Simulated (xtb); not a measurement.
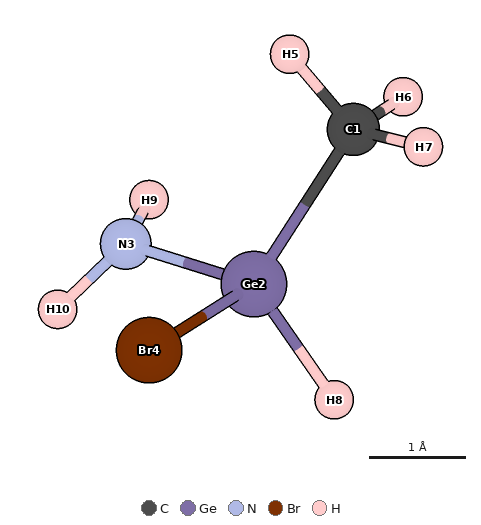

**Figure 1.** The input geometry (ball-and-stick view, seen at a tilt; atoms are numbered from 1 in the order of the input). Sticks mark near contacts. Bond lengths as drawn: Br–Ge 2.28 Å, C–Ge 1.97 Å, C–H 1.09 Å, Ge–H 1.53 Å, Ge–N 1.81 Å and H–N 1.01 Å.

**CH6BrGeN (charge +1): energy and gradient calculation**

The run: energy and gradient calculation of CH6BrGeN, charge +1, multiplicity 2. Method and program: GFN0-xTB (xtb 6.7.1).

The geometry is that of the parent species in another charge or spin state. The geometry comes from this level: GFN2-xTB.

### Log
```
* xtb version 6.7.1
   ID    Z sym.   atoms
    1    6 C      1
    2   32 Ge     2
    3    7 N      3
    4   35 Br     4
    5    1 H      5-10

           -------------------------------------------------
          |                Calculation Setup                |
           -------------------------------------------------

          program call               : xtb --gfn 0 -c 1 -u 1 --grad --json -P 1 -- in.coord
          coordinate file            : in.coord
          omp threads                :                     1

           -------------------------------------------------
          |                 G F N 0 - x T B                 |
           -------------------------------------------------

      * Hamiltonian:
        H0-scaling (s, p, d)           2.000000    2.486800    2.270000
        zeta-weighting                 1.000000
      * Dispersion:
        s8                             2.850000
        a1                             0.800000
        a2                             4.600000
        s9                             0.000000
      * Repulsion:
        kExp                           1.500000
        rExp                           1.000000
      * Coulomb:
        alpha                          0.000000
        third order                    atomic
        anisotropic                    false
      * Polar bond correction:
        rad-shift                      0.053700
        strength                      -0.012900
        en-exp                         3.484700
        en-scale                       0.509700

          ...................................................
          :                      SETUP                      :
          :.................................................:
          :  # basis functions                  40          :
          :  # atomic orbitals                  38          :
          :  # shells                           22          :
          :  # electrons                        25          :
          :  electronic temp.          300.0000000     K    :
          :  accuracy                    1.0000000          :
          :  -> integral cutoff          0.2500000E+02      :
          :  -> integral neglect         0.1000000E-07      :
          ...................................................
  Checking positiv definite overlap ...  done.

         #    Occupation            Energy/Eh            Energy/eV
      -------------------------------------------------------------
         1        2.0000           -0.7332617             -19.9531
       ...           ...                  ...                  ...
         7        2.0000           -0.5299039             -14.4194
         8        2.0000           -0.5119071             -13.9297
         9        2.0000           -0.4722933             -12.8518
        10        2.0000           -0.4517956             -12.2940
        11        2.0000           -0.4481204             -12.1940
        12        1.8136           -0.4305869             -11.7169
        13        1.1864           -0.4277870             -11.6407 (HOMO)
        14                         -0.1955873              -5.3222 (LUMO)
        15                         -0.1744428              -4.7468
        16                         -0.1626968              -4.4272
        17                         -0.1415573              -3.8520
        18                         -0.1316796              -3.5832
       ...                                ...                  ...
        38                          1.4134299              38.4614
      -------------------------------------------------------------
                  HL-Gap            0.2321997 Eh            6.3185 eV
             Fermi-level            0.0000000 Eh            0.0000 eV

 EHT (total)                   0 d,  0 h,  0 min,  0.002 sec
 EHT setup                      ...        0 min,  0.000 sec (  2.297%)
 Coordination number            ...        0 min,  0.000 sec (  1.624%)
 EEQ model density              ...        0 min,  0.000 sec (  1.143%)
 D4 Dispersion                  ...        0 min,  0.000 sec (  4.405%)
 Integral evaluation            ...        0 min,  0.001 sec ( 29.164%)
 Cholesky factorization         ...        0 min,  0.000 sec (  1.531%)
 Zeroth order Hamiltonian       ...        0 min,  0.000 sec ( 10.575%)
 Gradient calculation           ...        0 min,  0.001 sec ( 45.586%)

         :::::::::::::::::::::::::::::::::::::::::::::::::::::
         ::                     SUMMARY                     ::
         :::::::::::::::::::::::::::::::::::::::::::::::::::::
         :: total energy             -12.333138522390 Eh    ::
         :: gradient norm              0.027777299182 Eh/a0 ::
         :: HOMO-LUMO gap              6.318475669089 eV    ::
         ::.................................................::
         :: H0 energy                -13.641819485280 Eh    ::
         :: repulsion energy           0.130023206367 Eh    ::
         :: electrostat energy         1.180820301733 Eh    ::
         :: -> Gsolv                   0.000000000000 Eh    ::
         ::    -> Gsasa                0.000000000000 Eh    ::
         ::    -> Gshift               0.000000000000 Eh    ::
         :: dispersion energy         -0.002162545210 Eh    ::
         :: short-range corr.         -0.000000000000 Eh    ::
         :: add. restraining           0.000000000000 Eh    ::
         :: total charge               1.000000000000 e     ::
         :::::::::::::::::::::::::::::::::::::::::::::::::::::

           -------------------------------------------------
          |                Property Printout                |
           -------------------------------------------------

    * Orbital Energies and Occupations

         #    Occupation            Energy/Eh            Energy/eV
      -------------------------------------------------------------
         1        2.0000           -0.7332617             -19.9531
         2        2.0000           -0.6952913             -18.9198
         3        2.0000           -0.6312917             -17.1783
         4        2.0000           -0.6051996             -16.4683
         5        2.0000           -0.5649173             -15.3722
         6        2.0000           -0.5322516             -14.4833
         7        2.0000           -0.5299039             -14.4194
         8        2.0000           -0.5119071             -13.9297
         9        2.0000           -0.4722933             -12.8518
        10        2.0000           -0.4517956             -12.2940
        11        2.0000           -0.4481204             -12.1940
        12        1.8136           -0.4305869             -11.7169
        13        1.1864           -0.4277870             -11.6407 (HOMO)
        14                         -0.1955873              -5.3222 (LUMO)
        15                         -0.1744428              -4.7468
        16                         -0.1626968              -4.4272
        17                         -0.1415573              -3.8520
        18                         -0.1316796              -3.5832
        19                         -0.1199810              -3.2648
        20                         -0.1000506              -2.7225
        21                         -0.0810284              -2.2049
        22                         -0.0703929              -1.9155
        23                         -0.0432816              -1.1778
        24                         -0.0407152              -1.1079
       ...                                ...                  ...
        38                          1.4134299              38.4614
      -------------------------------------------------------------
                  HL-Gap            0.2321997 Eh            6.3185 eV
             Fermi-level            0.0000000 Eh            0.0000 eV

     #   Z          covCN         q      C6AA      α(0)
     1   6 C        3.661    -0.650    41.674     9.365
     2  32 Ge       3.492     0.824   172.105    23.530
     3   7 N        2.554    -1.117    57.098    11.311
     4  35 Br       0.842    -0.114   183.580    21.860
     5   1 H        0.925     0.335     0.613     1.224
     6   1 H        0.925     0.307     0.687     1.296
     7   1 H        0.925     0.312     0.673     1.283
     8   1 H        0.929     0.061     2.184     2.311
     9   1 H        0.861     0.508     0.325     0.893
    10   1 H        0.861     0.533     0.298     0.856

 Mol. C6AA /au·bohr⁶  :       2075.200803
 Mol. C8AA /au·bohr⁸  :     102580.637436
 Mol. α(0) /au        :         73.928086

Wiberg/Mayer (AO) data.
largest (>0.10) Wiberg bond orders for each atom

 ---------------------------------------------------------------------------
     #   Z sym  total        # sym  WBO       # sym  WBO       # sym  WBO
 ---------------------------------------------------------------------------
     1   6 C    3.937 --     7 H    0.948     6 H    0.944     5 H    0.943
                             2 Ge   0.917     4 Br   0.105
     2  32 Ge   3.961 --     4 Br   1.086     3 N    1.003     1 C    0.917
                             8 H    0.831
     3   7 N    3.033 --     2 Ge   1.003     9 H    0.953    10 H    0.950
     4  35 Br   1.309 --     2 Ge   1.086     1 C    0.105
     5   1 H    0.979 --     1 C    0.943
     6   1 H    0.980 --     1 C    0.944
     7   1 H    0.979 --     1 C    0.948
     8   1 H    0.973 --     2 Ge   0.831
     9   1 H    0.969 --     3 N    0.953
    10   1 H    0.968 --     3 N    0.950
 ---------------------------------------------------------------------------

Topologies differ in total number of bonds
Writing topology from bond orders to xtbtopo.mol

 dipole moment from electron density (au)
     X       Y       Z
  -0.2661  -2.6485  -1.9367  total (Debye):    8.367

           -------------------------------------------------
          | TOTAL ENERGY              -12.333138522390 Eh   |
          | GRADIENT NORM               0.027777299182 Eh/α |
          | HOMO-LUMO GAP               6.318475669089 eV   |
           -------------------------------------------------

------------------------------------------------------------------------
------------------------------------------------------------------------
 total:
 *  cpu-time:     0 d,  0 h,  0 min,  0.009 sec
 * ratio c/w:     1.000 speedup
 SCF:
 *  cpu-time:     0 d,  0 h,  0 min,  0.002 sec
 * ratio c/w:     1.000 speedup
```

### Standard error
```
normal termination of xtb
```

This output came from the following input.

### Input (in.coord)
```
$coord angs
    -0.9828400     1.0771000    -0.4003200  C
    -0.1553800    -0.6468100     0.0761400  Ge
     1.5695000    -0.3614000     0.5571000  N
     0.0306200    -1.9672200    -1.7756900  Br
    -0.3654800     1.5834800    -1.1393500  H
    -1.0690000     1.7162400     0.4736100  H
    -1.9757200     0.9342000    -0.8188200  H
    -0.9760300    -1.4953700     1.0532000  H
     1.7464700     0.3160400     1.2822200  H
     2.1778600    -1.1562600     0.6919200  H
$end
```

Launched with:
```bash
xtb --gfn 0 -c 1 -u 1 --grad --json -P 1 -- in.coord | tee out.txt
```

### Results in brief

```json
{"quantity": "outcome", "value": "converged"}
{"quantity": "electrons treated", "value": "25"}
{"quantity": "total energy", "value": "−12.333139 hartree"}
{"quantity": "dispersion energy", "value": "−0.002163 hartree"}
{"quantity": "basis functions", "value": "40"}
{"quantity": "largest force", "value": "1.104 eV/Å"}
{"quantity": "hardware", "value": "1 thread of Intel Xeon (Granite Rapids), 96 GiB of memory available, shared host"}
{"quantity": "peak memory", "value": "0.071 GiB"}
```
